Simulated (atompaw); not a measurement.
**Pseudopotential generation for Sc**

System: scandium (Sc, Z = 21), core [Ar], reference valence 3d1 4s2 4p0, valence charge 3.
Method: PAW (atompaw) potential, LDA (PW92), scalar-relativistic, made with atompaw 4.2.0.5.

**Input**
```
Sc 21
LDA-PW scalarrelativistic loggrid 1500 logderivrange -2 5 176
4 4 3 0 0 0
4 1 0
3 2 1
0 0 0
c
c
c
v
c
c
v
v
2
3.00 2.30 1.24 2.75
y
2.25
n
y
0.4
n
y
4.2
n
custom rrkj vanderbiltortho sinc
3 0 troulliermartins
3.00
3.00
3.00
3.00
3.00
2.15
```

The lines that ask for output files, and the closing END, are left off the end of the input.

Hardware: 1 CPU thread, shared host.

Run as:
```bash
atompaw < Sc.input > Sc.log
```

**The program's output**
```
 Completed calculations for Sc (AE)

 Exchange-correlation type: LDA, Perdew-Wang correlation

 Radial integration grid is logarithmic
 r0 =   3.8866614E-04 h =   8.1619889E-03   n =      1500 rmax =   8.0000000E+01

 Scalar relativistic calculation

 AEatom converged in  45 iterations
   nz     =  21.00
   delta  =       4.131617337066E-15

 All Electron Orbital energies:
  n  l      occupancy      energy
  1  0      2.0000000E+00 -3.2230243E+02
  2  0      2.0000000E+00 -3.4761432E+01
  3  0      2.0000000E+00 -4.0213854E+00
  4  0      2.0000000E+00 -3.1549312E-01
  2  1      6.0000000E+00 -2.8519234E+01
  3  1      6.0000000E+00 -2.4671443E+00
  4  1      0.0000000E+00 -1.1173738E-01
  3  2      1.0000000E+00 -2.5181972E-01

 Total energy
   Total                    :    -1524.63972331973059

 ---
 Completed calculations for Sc (SC)

 Exchange-correlation type: LDA, Perdew-Wang correlation

 Radial integration grid is logarithmic
 r0 =   3.8866614E-04 h =   8.1619889E-03   n =      1500 rmax =   8.0000000E+01

 Scalar relativistic calculation

 SCatom converged in   3 iterations
   nz     =  21.00
   delta  =       7.359378463111E-17

 Valence Electron Orbital energies:
  n  l      occupancy      energy
   4  0      2.0000000E+00 -3.1549312E-01
   4  1      0.0000000E+00 -1.1173738E-01
   3  2      1.0000000E+00 -2.5181972E-01

 Total energy
   Total                    :    -1524.63972332289950
   Valence                  :      -75.49233963716019

 PAW parameters:
       lmax =            2
         rc =    3.0065182933998802
        irc =         1098
   rc_shape =    2.3153490809039678
    rc_vloc =    1.2449620163436765
    rc_core =    2.7708435742624768
   Vloc: Norm-conserving Troullier-Martins with l= 3;e=   0.0000E+00
   Projector type: RRKJ pseudization + Vanderbilt ortho.
   Sinc^2 compensation charge shape zeroed at   2.3153E+00

 Number of basis functions     6
 No.   n  nodes  l      Energy         Cp coeff         Occ
  1    4    3    0   -0.3154931E+00  0.1492496E+02  0.2000000E+01
  2  999    4    0    0.2250000E+01  0.6952097E+00  0.0000000E+00
  3    4    2    1   -0.1117374E+00  0.9899891E+03  0.0000000E+00
  4  999    3    1    0.4000000E+00  0.8478962E+02  0.0000000E+00
  5    3    0    2   -0.2518197E+00  0.1139045E+02  0.1000000E+01
  6  999    1    2    0.4200000E+01 -0.5961328E+00  0.0000000E+00

 Eigenvalues of overlap operator (in the basis of projectors):
    1        7.43751734E-02
    2        4.98280329E-01
    3        7.66101519E-01
    4        9.24755846E+01
    5        6.96000173E+03
    6        5.66489597E+04

 Orbital leakage outside PAW augmentation regions
   orb  is_core?  %out_of_sphere
   1 0    T           0.00
   2 0    T           0.00
   3 0    T           0.07
   4 0    F          65.87
   2 1    T           0.00
   3 1    T           0.36
   4 1    F          86.32
   3 2    F          13.81

 Summary of PAW energies
   Total valence energy     :    -75.49222229497671
   Smooth energy            :      2.26102265428214
   One center               :    -77.75324494925886
   Smooth kinetic           :      1.17126867493891
   Vloc energy              :     -0.64352957523549
   Smooth exch-corr         :     -1.31309902755197
   One-center xc            :    -72.87451548252315
```

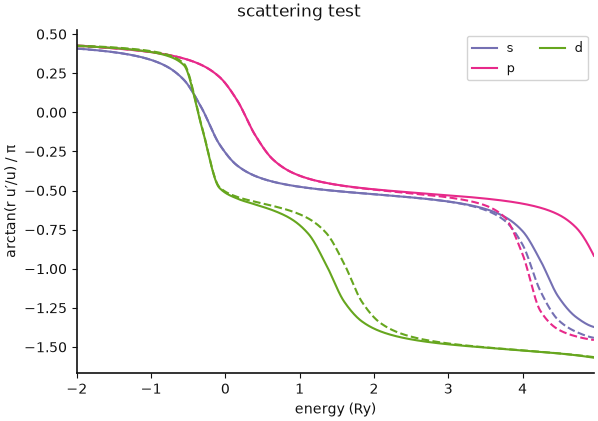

Unwrapped phase arctan(r u′/u) in units of π against energy, all-electron (solid) and pseudo (dashed); the pseudo phase is matched to the all-electron one at the reference energy. Here u = r R(r).

- Ghost states: Going away from the reference energies, the phases part by more than π/2 in: p at about 4.1 Ry (above its reference energy, pseudo phase lower). Such a step is either a state that only one of the two atoms has or an ordinary level shifted in energy. The separate test gives: ghost states below the valence levels: s at -677.8 eV, p at -43.1 eV. The bound ghosts lie below the range of the plot.
- Range over which the phases agree within 0.05 rad: s: up to about 3.6 Ry; p: up to about 3.1 Ry; d: up to about 0.3 Ry.
- Poles, where the radial function vanishes at the test radius: s: all-electron at 1.4 Ry, pseudo at 1.4 Ry; p: all-electron at 2.2 Ry, pseudo at 2.1 Ry; d: all-electron at -0.0 and 3.4 Ry, pseudo at -0.0 and 3.4 Ry.
- First channel to depart above its reference energy: the d channel: its phase error passes 0.05 rad 0.6 Ry above its reference energy, against 3.2 Ry for p.

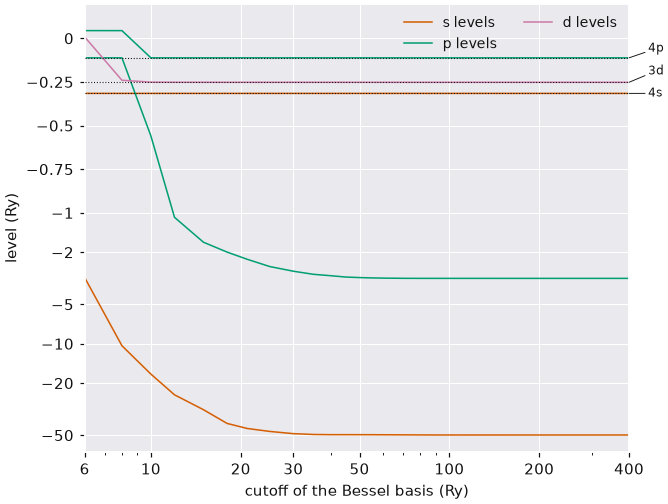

The pseudo-atom Hamiltonian at the reference potential is diagonalised in spherical Bessel functions (20 bohr box) up to the cutoff. Curves: the lowest levels of each channel that holds a bound state. Dotted lines: the all-electron valence levels.

- Ghost states: below the valence levels: s at -677.8 eV, p at -43.1 eV. A ghost is a state of the pseudo-atom that lies below a valence level of its channel, or is bound in a channel without one, and matches no all-electron valence level; bound levels above the valence ones can be real empty states. In Ry: s -49.82, p -3.17.
- Onset of the ghost: the lowest s curve lies clearly below the lowest valence level of its channel already at the lowest cutoff, 6 Ry, and ends at -49.82 Ry.
- All-electron valence levels: 4s: -0.32 Ry; 4p: -0.11 Ry; 3d: -0.25 Ry.

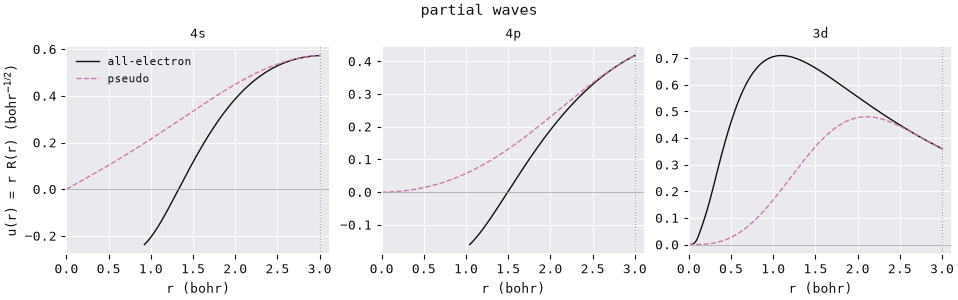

All-electron valence functions (solid) with their pseudo partners (dashed). Dotted lines mark the matching radii. The innermost oscillations of some all-electron curves aren't drawn. Pseudo-waves: 4s has no node; 4p has no node; 3d has no node.

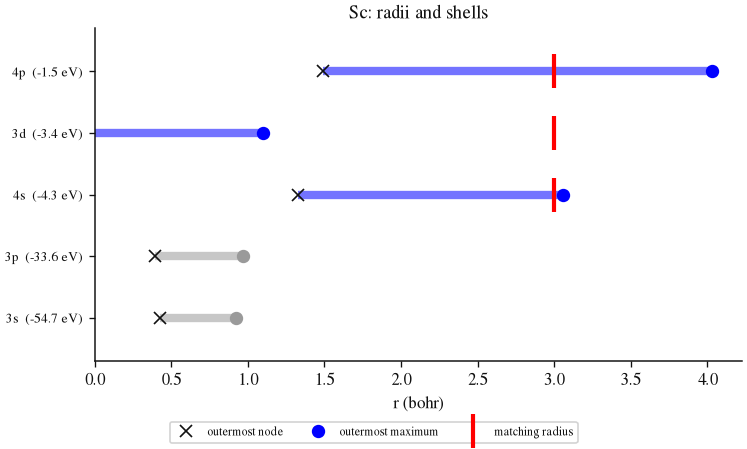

Outer shells of the all-electron reference atom: each bar runs from the outermost node (or the nucleus) to the outermost maximum of u(r); the tick is the radius chosen for the pseudo-wave. Shells without a tick have no pseudo-wave of their own. Levels, nodes and maxima are from ld1.x, scalar-relativistic.

- Radii against the shells: 4s: 3.00 bohr, between node and maximum; 3d: 3.00 bohr, outside the maximum; 4p: 3.00 bohr, between node and maximum.

**Key numbers**

- outcome: generated, with a ghost state
- cutoffs needed: 10 Ry and 10 Ry (the cutoffs, on a coarse ladder, from which the occupation-weighted sum of valence levels, in a spherical-Bessel basis at the reference potential, stays within 10 and 1 mRy of its value at 400 Ry); ghost states and empty shells don't enter this sum
- ghost test: ghost states below the valence levels: s at -677.8 eV, p at -43.1 eV (spherical-Bessel basis up to 400 Ry, 20 bohr box)
- lowest eigenvalue of the overlap operator S in a Bessel basis (separate test): 0.096 (s channel)
- overlap eigenvalues printed by atompaw (projector basis): 0.0744, 0.498, 0.766, 92.5, 6.96e+03, 5.66e+04
- share of each valence orbital outside the PAW sphere: 4s 66 %, 4p 86 %, 3d 14 %
- range over which the phases arctan(r u′/u) at the test radius agree within 0.05 rad (a looser test near the poles than one of phase shifts): s: up to about 3.6 Ry; p: up to about 3.1 Ry; d: up to about 0.3 Ry
- valence energy, all-electron and PAW: −75.4923 and −75.4922 Ry
- wall time: 16 s

**Notes**

The potential has a bound ghost state, so it can't be used as it stands.
